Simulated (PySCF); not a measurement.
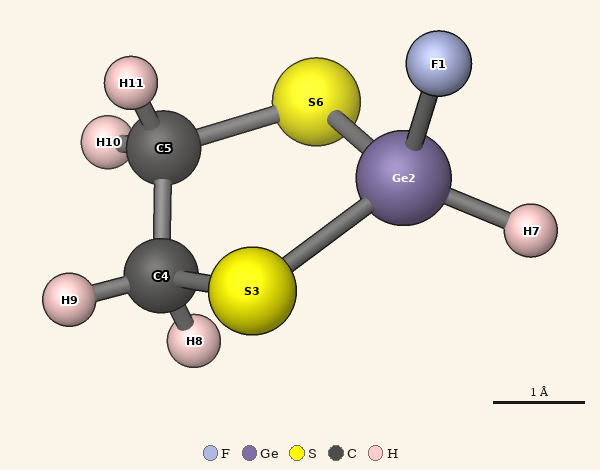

Fig. 1: The structure as given in the input (ball-and-stick view, seen at a tilt; atoms are numbered from 1 in the order of the input). Sticks mark near contacts.

C₂H₅FGeS₂: spin–spin coupling calculation

C₂H₅FGeS₂, SMILES [F][GeH]1[S]CC[S]1, computed with PBE0/6-311G** indirect spin-spin coupling, non-relativistic, gas phase (PySCF 2.14.0).

The geometry comes from this level: GFN2-xTB. Figures and captions count atoms from 1; the log counts them from 0 in places.

Input file
```
{"job": {"kind": "j", "xc": "PBE0", "basis": "6-311G**"}, "charge": 0, "multiplicity": 1}
F      2.641133    -0.591290     1.687963
Ge     1.529978     0.565299     0.911686
S      1.126139    -0.111240    -1.171144
C     -0.699970    -0.003485    -0.980977
C     -1.170575    -0.533960     0.355921
S     -0.524117     0.455360     1.764506
H      2.330982     1.835225     1.178858
H     -1.002246     1.033902    -1.123982
H     -1.105882    -0.611963    -1.788558
H     -2.255474    -0.464062     0.427700
H     -0.864542    -1.571114     0.496993
```

The first line tells a small driver script what to run in PySCF; the rest is the geometry in Å.

Hardware: 1 CPU thread, shared host.

Run as:
```bash
OMP_NUM_THREADS=1 python <driver script> task.json out
```

The program's output
```
coarse grid: 48072 points
cycle   1  E = -3051.6933471790  dE = -1.318e+00  |g| = 1.720e+00  |ddm| = 2.826e+00
cycle   2  E = -3051.4111997204  dE =  2.821e-01  |g| = 1.877e+00  |ddm| = 1.707e+00
cycle   3  E = -3051.7905142595  dE = -3.793e-01  |g| = 5.722e-01  |ddm| = 1.429e+00
cycle   4  E = -3051.8352891325  dE = -4.477e-02  |g| = 1.766e-01  |ddm| = 3.992e-01
cycle   5  E = -3051.8385678083  dE = -3.279e-03  |g| = 3.017e-02  |ddm| = 1.178e-01
cycle   6  E = -3051.8387036528  dE = -1.358e-04  |g| = 7.423e-03  |ddm| = 3.448e-02
cycle   7  E = -3051.8387185835  dE = -1.493e-05  |g| = 2.022e-03  |ddm| = 1.154e-02
cycle   8  E = -3051.8387195368  dE = -9.534e-07  |g| = 5.604e-04  |ddm| = 2.267e-03
final grid: 97416 points
cycle   9  E = -3051.8387235061  dE =  3.640e-08  |g| = 8.286e-04  |ddm| = 1.472e-03
cycle  10  E = -3051.8387232665  dE =  2.395e-07  |g| = 1.287e-03  |ddm| = 1.779e-03
cycle  11  E = -3051.8387236779  dE = -4.113e-07  |g| = 5.003e-05  |ddm| = 1.125e-03
cycle  12  E = -3051.8387236783  dE = -4.056e-10  |g| = 1.766e-05  |ddm| = 4.474e-05
```

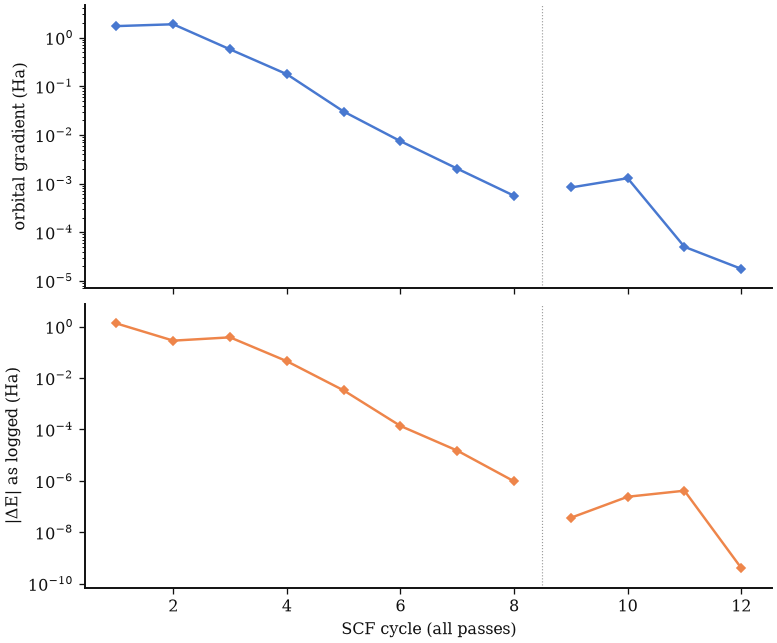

Fig. 2: Convergence of the self-consistent field: orbital gradient and size of the energy change against the SCF cycle. The dotted line marks the change from a coarse to the final integration grid. The first 8 cycles use a coarse grid, the final grid takes over at cycle 9, and the field converges after 12 cycles in all.

```
converged SCF energy = -3051.8387236783

Indirect spin-spin couplings (Hz)
  i      j    bonds     total        FC       PSO       DSO        SD
  0 F    2 S    2      4.719    -1.241     0.595    -0.082     5.446
  0 F    3 C    3     -2.928    -1.992    -0.430    -0.435    -0.071
  0 F    4 C    3     -0.471     0.349    -0.489    -0.246    -0.085
  0 F    5 S    2      8.179    -2.059     3.152    -0.100     7.187
  0 F    6 H    2     60.847    64.960    -1.730    -1.239    -1.144
  0 F    7 H    4     -0.597     1.418     0.386    -2.171    -0.231
  0 F    8 H    4     -1.239    -0.388     0.728    -1.482    -0.098
  0 F    9 H    4      1.564     2.355     0.806    -1.531    -0.067
  0 F   10 H    4      1.551     1.725    -0.139     0.128    -0.163
  2 S    3 C    1    -15.888   -17.093     1.146     0.059         -
  2 S    4 C    2     -1.064    -0.525    -0.555     0.016         -
  2 S    6 H    2      3.083     3.490    -0.202    -0.204         -
  2 S    7 H    2      1.360     1.263     0.076     0.021         -
  2 S    8 H    2      6.971     6.645     0.304     0.022         -
  2 S    9 H    3      1.823     1.942    -0.026    -0.094         -
  2 S   10 H    3      0.635     0.597    -0.014     0.052         -
  3 C    4 C    1     33.995    34.786    -1.085     0.294         -
  3 C    5 S    2     -0.921    -0.417    -0.520     0.015         -
  3 C    6 H    3      1.967     2.399     0.145    -0.576         -
  3 C    7 H    1    138.839   137.363     0.329     1.147         -
  3 C    8 H    1    130.504   128.994     0.438     1.072         -
  3 C    9 H    2     -0.808    -0.931     0.070     0.053         -
  3 C   10 H    2     -4.035    -4.085    -0.049     0.099         -
  4 C    5 S    1    -15.848   -17.027     1.120     0.059         -
  4 C    6 H    3      1.458     1.980     0.230    -0.753         -
  4 C    7 H    2     -4.219    -4.278    -0.031     0.089         -
  4 C    8 H    2     -0.725    -0.854     0.071     0.057         -
  4 C    9 H    1    131.377   129.864     0.438     1.075         -
  4 C   10 H    1    139.005   137.530     0.315     1.161         -
  5 S    6 H    2      6.603     7.038    -0.254    -0.181         -
  5 S    7 H    3      0.870     0.811     0.010     0.050         -
  5 S    8 H    3      2.043     2.158    -0.021    -0.094         -
  5 S    9 H    2      6.927     6.617     0.289     0.021         -
  5 S   10 H    2      1.336     1.212     0.099     0.025         -
  6 H    7 H    4     -0.758     0.032     0.219    -1.010         -
  6 H    8 H    4      0.898     2.148     1.074    -2.324         -
  6 H    9 H    4      0.664     1.950     1.032    -2.317         -
  6 H   10 H    4     -2.384    -0.318     1.072    -3.139         -
  7 H    8 H    2    -11.690   -12.139     2.118    -1.669         -
  7 H    9 H    3      3.048     2.605     0.283     0.159         -
  7 H   10 H    3     11.689    11.755     2.219    -2.286         -
  8 H    9 H    3      3.233     2.896     0.387    -0.049         -
  8 H   10 H    3      2.948     2.494     0.255     0.200         -
  9 H   10 H    2    -11.789   -12.250     2.102    -1.641         -
```

Results in brief

```json
{"quantity": "outcome", "value": "converged"}
{"quantity": "total energy", "value": "−3051.838724 hartree"}
{"quantity": "HOMO", "value": "−7.40 eV"}
{"quantity": "LUMO", "value": "−0.88 eV"}
{"quantity": "dipole moment", "value": "3.47 D"}
{"quantity": "wall time", "value": "48 s"}
{"quantity": "peak memory", "value": "0.83 GiB"}
```

Notes

Settings chosen away from the usual ones: PBE0/6-311G**. Spin–orbit coupling is left out, which matters for the heavy atoms.

Hardware: one thread of Arm Neoverse N1. The machine was shared with other jobs.
